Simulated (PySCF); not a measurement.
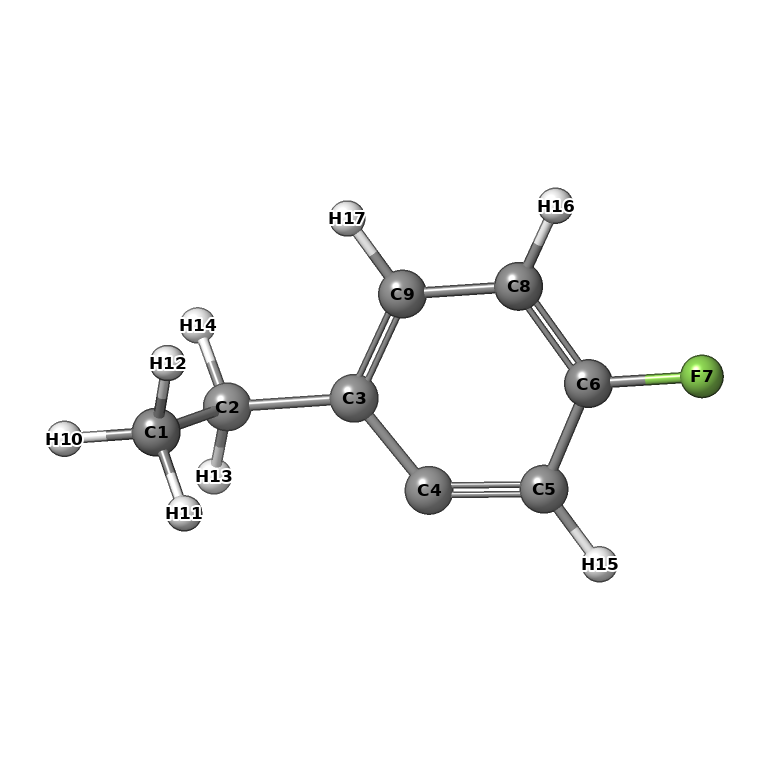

Charge 0, doublet. Computed geometry: GFN2-xTB optimisation. No frequency run is at hand to confirm it as a minimum. Method: UKS B3LYP, pcH-1 on C F H, non-relativistic (PySCF 2.14.0).

Give the isotropic hyperfine couplings (Fermi-contact term alone) of C1, C2, C3, C4, C5, C6, F7, C8, C9, H10, H11, H12, H13, H14, H15, H16, H17.

```csv
atom,isotope,a_iso (MHz)
C1,13C,−3.4
C2,13C,23.5
C3,13C,15.3
C4,13C,393.9
C5,13C,17.6
C6,13C,69.7
F7,19F,29.7
C8,13C,−7.0
C9,13C,52.4
H10,1H,0.3
H11,1H,0.2
H12,1H,0.2
H13,1H,−2.7
H14,1H,−1.7
H15,1H,64.7
H16,1H,3.1
H17,1H,24.7
```

The PySCF run behind this (17 atoms in its input) needed 86 s of wall time on one thread (processor not recorded).
